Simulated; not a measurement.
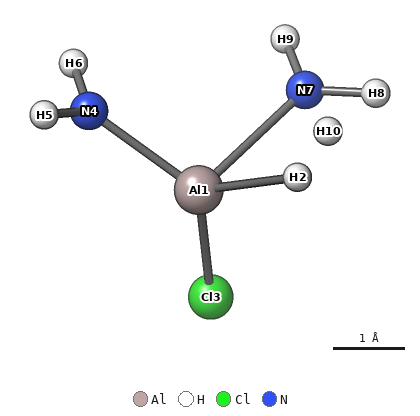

*The structure as given in the input (ball-and-stick view, seen on its broad side; atoms are numbered from 1 in the order of the input). Sticks mark near contacts.*

Bond lengths as drawn: Al–Cl 2.23 Å, Al–H 1.91 Å, Al–N 1.92 to 2.22 Å and H–N 1.06 Å.

Run report: AlN₂H₆Cl, geometry relaxation (part 1 of 2)

- system: AlN₂H₆Cl
- method: RKS PBE/def2-SVP

The input holds or restrains some coordinates. It belongs to a series of runs on one base structure; here: pulled along the bonds that form and break, towards end B. Figures and captions count atoms from 1; the log counts them from 0 in places.

## The input
```yaml
crystal:
  periodic: [false, false, false]
  atoms:
    - { symbol: Al, position_ang: [0.0, 0.0, 0.0] }
    - { symbol: H, position_ang: [0.0, 0.0, 1.91] }
    - { symbol: Cl, position_ang: [1.9312, 0.0, -1.115] }
    - { symbol: "N", position_ang: [-1.6627, 0.0, -0.96] }
    - { symbol: H, position_ang: [-2.3316, -0.8164, -0.8614] }
    - { symbol: H, position_ang: [-1.9118, 0.8164, -1.5886] }
    - { symbol: "N", position_ang: [0.0995, 2.1044, 0.7] }
    - { symbol: H, position_ang: [0.493, 2.3259, 1.659] }
    - { symbol: H, position_ang: [-0.2465, 2.8877, 0.0753] }
    - { symbol: H, position_ang: [0.0486, 1.0269, 1.8385] }
basis:
  gaussian: { orbitals: def2-SVP }
hamiltonian:
  xc: pbe
relax:
  f_tol: 0.15
  max_steps: 25
  restrain:
    - { distance: [0, 6], at: 1.92, k: 30.0 }
    - { distance: [9, 1], at: 0.66, k: 30.0 }
    - { distance: [0, 1], at: 2.76, k: 30.0 }
    - { distance: [9, 6], at: 2.26, k: 30.0 }
output:
  orbitals: {}
```

Run as:
```bash
dft run input.yaml --threads 2 --pin off --max-ram 3072MiB --backend cpu --events-out ev --progress --plain --runs-dir out
```

## What the program printed
```
The last accepted step is kept in [file] (removed where the run ends without a failure and the disk answers)
Engine: dft, x86_64-unknown-linux-gnu
Functional definition: PBE
  parameter kappa = 0.804
  parameter beta = 0.06672455060314922
  exchange = pbe_x(kappa = kappa, mu = beta*pi^2/3)
  correlation = pbe_c(beta = beta)
1080 factors; their error is unknown
mean field evaluation 1: about -22159.0965 eV, gradient 8.8e1 eV
mean field evaluation 2: about -22035.4593 eV, gradient 2.0e2 eV
mean field evaluation 4: about -22171.7388 eV, gradient 3.9e1 eV
mean field evaluation 8: about -22176.0300 eV, gradient 4.3e-1 eV
mean field evaluation 16: about -22175.9743 eV, gradient 3.3e-4 eV
mean field -22175.97432202 eV, -814.9520249191 hartree, gradient 7.5e-5 eV, S^2 0.000000; 0 other end points of the search recorded, 0 dependent functions left out
the calculation of the forces begins
reference -22175.97436223 eV, -814.9520263967 hartree; 25, 25 occupied and 69, 69 virtual orbitals, 1080 factors
relax step   1: F+E_penalty+E_count = -22175.97432202 eV  Δ(F+E_penalty+E_count) = +0.000e0 eV  max|allowed force component| = 3.957e0 eV/Å  E_restraint = 21.42223227 eV  max|allowed force component, restraints' pulls added| = 2.700e1 eV/Å  Δτ_max = 0.0000 Å  (28 SCF iters, accepted)
  distance Al 0 - N 6 = 2.2200 Å
  distance H 9 - H 1 = 1.0305 Å
  distance Al 0 - H 1 = 1.9100 Å
  distance H 9 - N 6 = 1.5684 Å
these checks for a lower state are left out or cut short: starts, cluster_reference, orbital_swaps, neighbouring_geometries, increment
1080 factors; their error is unknown
mean field -22176.82975987 eV, -814.9834616802 hartree, gradient 1.5e-5 eV, S^2 0.000000; 0 other end points of the search recorded, 0 dependent functions left out
[... from here on the field's lines of each further geometry are left out, up to the last ...]
relax step   2: F+E_penalty+E_count = -22176.82975987 eV  Δ(F+E_penalty+E_count) = -8.554e-1 eV  max|allowed force component| = 4.454e0 eV/Å  E_restraint = 7.98889541 eV  max|allowed force component, restraints' pulls added| = 1.456e1 eV/Å  Δτ_max = 0.1946 Å  (37 SCF iters, accepted)
relax step   3: F+E_penalty+E_count = -22177.49529332 eV  Δ(F+E_penalty+E_count) = -6.655e-1 eV  max|allowed force component| = 3.940e0 eV/Å  E_restraint = 1.60333495 eV  max|allowed force component, restraints' pulls added| = 7.639e0 eV/Å  Δτ_max = 0.1948 Å  (34 SCF iters, accepted)
relax step   4: F+E_penalty+E_count = -22178.25635828 eV  Δ(F+E_penalty+E_count) = -7.611e-1 eV  max|allowed force component| = 3.006e0 eV/Å  E_restraint = 0.06905025 eV  max|allowed force component, restraints' pulls added| = 1.940e0 eV/Å  Δτ_max = 0.1945 Å  (28 SCF iters, accepted)
relax step   5: F+E_penalty+E_count = -22178.66196799 eV  Δ(F+E_penalty+E_count) = -4.056e-1 eV  max|allowed force component| = 1.918e0 eV/Å  E_restraint = 0.10512176 eV  max|allowed force component, restraints' pulls added| = 8.845e-1 eV/Å  Δτ_max = 0.1973 Å  (27 SCF iters, accepted)
relax step   6: F+E_penalty+E_count = -22178.82509231 eV  Δ(F+E_penalty+E_count) = -1.631e-1 eV  max|allowed force component| = 1.763e0 eV/Å  E_restraint = 0.11294940 eV  max|allowed force component, restraints' pulls added| = 8.960e-1 eV/Å  Δτ_max = 0.1999 Å  (32 SCF iters, accepted)
relax step   7: F+E_penalty+E_count = -22178.99822408 eV  Δ(F+E_penalty+E_count) = -1.731e-1 eV  max|allowed force component| = 1.596e0 eV/Å  E_restraint = 0.12175644 eV  max|allowed force component, restraints' pulls added| = 9.627e-1 eV/Å  Δτ_max = 0.1925 Å  (35 SCF iters, accepted)
relax step   8: F+E_penalty+E_count = -22179.13793005 eV  Δ(F+E_penalty+E_count) = -1.397e-1 eV  max|allowed force component| = 1.699e0 eV/Å  E_restraint = 0.12190125 eV  max|allowed force component, restraints' pulls added| = 8.571e-1 eV/Å  Δτ_max = 0.1949 Å  (28 SCF iters, accepted)
relax step   9: F+E_penalty+E_count = -22179.22753665 eV  Δ(F+E_penalty+E_count) = -8.961e-2 eV  max|allowed force component| = 1.777e0 eV/Å  E_restraint = 0.11603294 eV  max|allowed force component, restraints' pulls added| = 4.674e-1 eV/Å  Δτ_max = 0.1991 Å  (27 SCF iters, accepted)
relax step  10: F+E_penalty+E_count = -22179.25344865 eV  Δ(F+E_penalty+E_count) = -2.591e-2 eV  max|allowed force component| = 1.834e0 eV/Å  E_restraint = 0.11341925 eV  max|allowed force component, restraints' pulls added| = 3.191e-1 eV/Å  Δτ_max = 0.1006 Å  (27 SCF iters, accepted)
relax step  11: F+E_penalty+E_count = -22179.25473625 eV  Δ(F+E_penalty+E_count) = -1.288e-3 eV  max|allowed force component| = 1.909e0 eV/Å  E_restraint = 0.10291593 eV  max|allowed force component, restraints' pulls added| = 1.890e-1 eV/Å  Δτ_max = 0.2000 Å  (32 SCF iters, accepted)
the calculation of the forces begins
reference -22179.26957144 eV, -815.0731231017 hartree; 25, 25 occupied and 69, 69 virtual orbitals, 1080 factors
relax step  12: F+E_penalty+E_count = -22179.26953161 eV  Δ(F+E_penalty+E_count) = -1.480e-2 eV  max|allowed force component| = 1.875e0 eV/Å  E_restraint = 0.10594028 eV  max|allowed force component, restraints' pulls added| = 5.697e-2 eV/Å  Δτ_max = 0.0980 Å  (26 SCF iters, accepted)
```

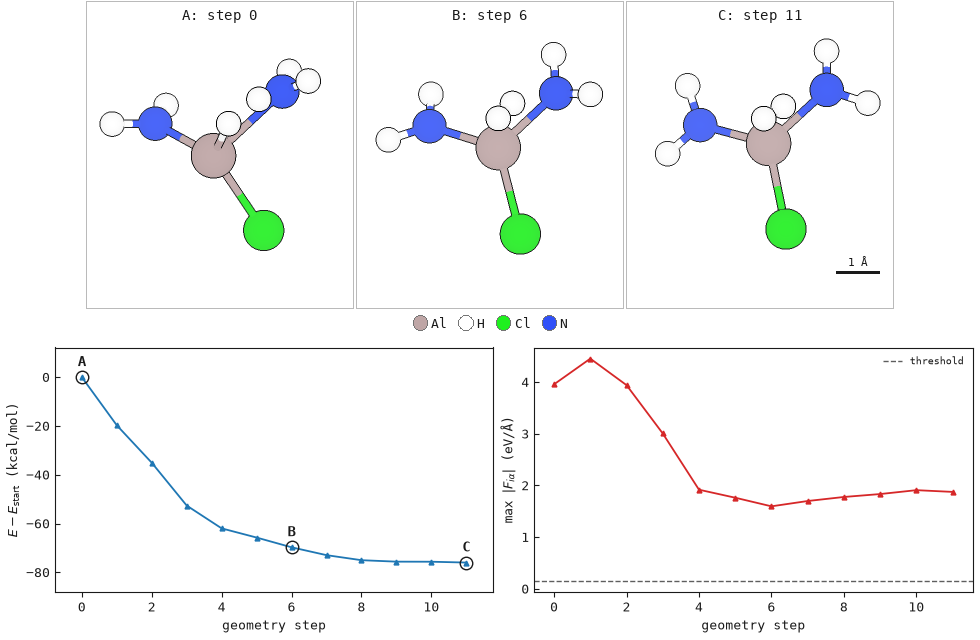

*Frames of the restrained relaxation (ball-and-stick view, seen at a tilt) above the curves, on which the letters mark them (the first geometry is step 0 here and step 1 in the log).*

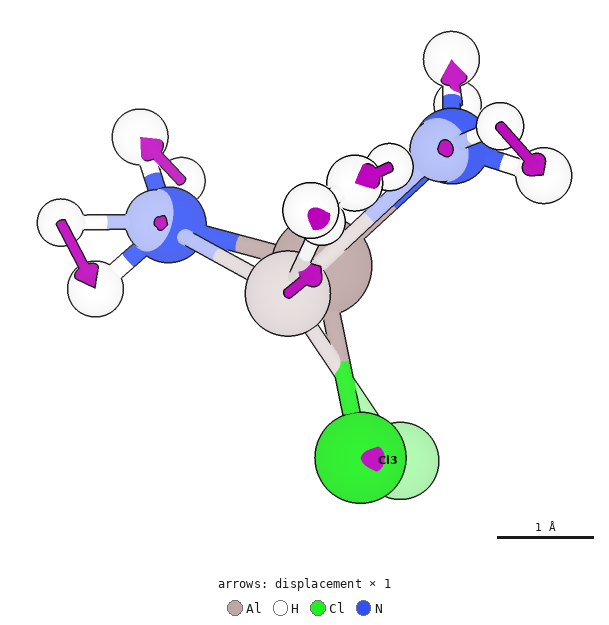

*Start (faint) and end (solid) with the displacements as pink arrows, at true length (ball-and-stick view, seen at a tilt). The two geometries are laid on each other by the best rigid fit.*

The largest move after the best rigid fit is that of H8, 1.09 Å. Largest moves by element: H 1.09 Å, Al 0.75 Å, Cl 0.75 Å, N 0.19 Å. Among the contacts that change: Al1–H2 1.910 → 2.761 Å, Al1–N7 2.220 → 1.869 Å, H2–H10 1.031 → 0.727 Å, Al1–N4 1.920 → 1.772 Å. New bonds form: H2–H10 (1.03 → 0.73 Å). Among the angles that change: N4–Al1–N7 101.3° → 122.7°, Cl3–Al1–N7 96.8° → 118.0°, H5–N4–H6 120.0° → 110.4°. After 11 geometry steps the energy has fallen by 76.0 kcal/mol. Largest force component: 4 eV/Å at the start, 1.9 eV/Å at the end. (Atoms are counted from 1 in the order of the input.)

```
  distance Al 0 - N 6 = 1.8693 Å
  distance H 9 - H 1 = 0.7266 Å
  distance Al 0 - H 1 = 2.7607 Å
  distance H 9 - N 6 = 2.2680 Å
1080 factors; their error is unknown
mean field -22179.26953161 eV, -815.0731216378 hartree, gradient 1.1e-5 eV, S^2 0.000000; 1 other end points of the search recorded, 0 dependent functions left out
the calculation of the forces begins
reference -22179.26957144 eV, -815.0731231017 hartree; 25, 25 occupied and 69, 69 virtual orbitals, 1080 factors
Total energy: -22179.26957144 eV, -815.0731231017 hartree
Atom 0 at    -0.033342     0.651755    -0.354652 Å, force     0.164749     1.324306     0.764884 eV/Å
Atom 1 at    -0.118518    -0.134732     2.290305 Å, force    -0.164176    -1.875452     0.651532 eV/Å
Atom 2 at     1.699089    -0.536851    -0.592596 Å, force     0.056972    -0.050095    -0.036012 eV/Å
Atom 3 at    -1.570831     0.089686    -1.034067 Å, force    -0.047027    -0.001639    -0.025076 eV/Å
Atom 4 at    -1.678173    -0.807005    -1.511351 Å, force    -0.015012    -0.007302    -0.006417 eV/Å
Atom 5 at    -2.456585     0.598642    -1.028500 Å, force     0.009965    -0.011629     0.004786 eV/Å
Atom 6 at     0.130448     2.264435     0.576411 Å, force    -0.128792    -1.128336    -0.891976 eV/Å
Atom 7 at     1.056681     2.655417     0.768027 Å, force    -0.003158     0.003019    -0.006221 eV/Å
Atom 8 at    -0.557653     3.017559     0.498905 Å, force     0.005050     0.016367     0.015613 eV/Å
Atom 9 at    -0.051417     0.545994     2.045317 Å, force     0.121428     1.730762    -0.471113 eV/Å
Dipole moment:    -0.436742     0.302125    -0.077433 e Å
```

## Trajectory as extended XYZ (Å, eV, eV/Å), 11 of the 12 frames kept, from step=1 to step=12
```
10
Properties=species:S:1:pos:R:3:forces:R:3 step=1 energy=-22175.97432
Al    0.0000    0.0000    0.0000   -0.3346   3.9571  -0.8715
H     0.0000    0.0000    1.9100    0.3006   0.6191  -0.1702
Cl    1.9312    0.0000   -1.1150   -0.9085  -0.7033   0.6402
N    -1.6627    0.0000   -0.9600    1.0221  -0.9129   1.0847
H    -2.3316   -0.8164   -0.8614    0.6669   1.5013  -0.6025
H    -1.9118    0.8164   -1.5886    0.1008  -1.3693   0.9733
N     0.0995    2.1044    0.7000    0.4077  -2.1104   0.1460
H     0.4930    2.3259    1.6590    0.4617   1.2719  -1.6519
H    -0.2465    2.8877    0.0753    0.0271  -0.5850   1.6286
H     0.0486    1.0269    1.8385   -1.7439  -1.6686  -1.1765
10
Properties=species:S:1:pos:R:3:forces:R:3 step=2 energy=-22176.82976
Al    0.0062    0.1138   -0.1493   -0.3959   4.4535   0.0442
H     0.0058    0.0525    2.0936    0.2153  -0.2292   0.0085
Cl    1.9325   -0.0072   -1.1170   -0.4012  -0.8161   0.2543
N    -1.6623   -0.0029   -0.9602    0.8631  -0.8532   0.7027
H    -2.3262   -0.8057   -0.8659    0.4578   1.0777  -0.5523
H    -1.9143    0.8034   -1.5811   -0.0856  -1.0000   0.7135
N     0.1217    2.1034    0.6099    0.4956  -2.2641   1.2820
H     0.4908    2.3323    1.6165   -0.4490   0.1811  -2.5987
H    -0.2546    2.8958    0.0778    0.0518   0.1775   0.4779
H     0.0201    0.8594    1.9333   -0.7520  -0.7272  -0.3321
```

Time and hardware: the PBE/def2-SVP relaxation behind this (10 atoms in its input) took 22 s on 2 threads of AMD EPYC 7R43 (Zen 3), with a peak memory of 0.15 GiB. The host was shared, so the time is rough. The program was a development build.
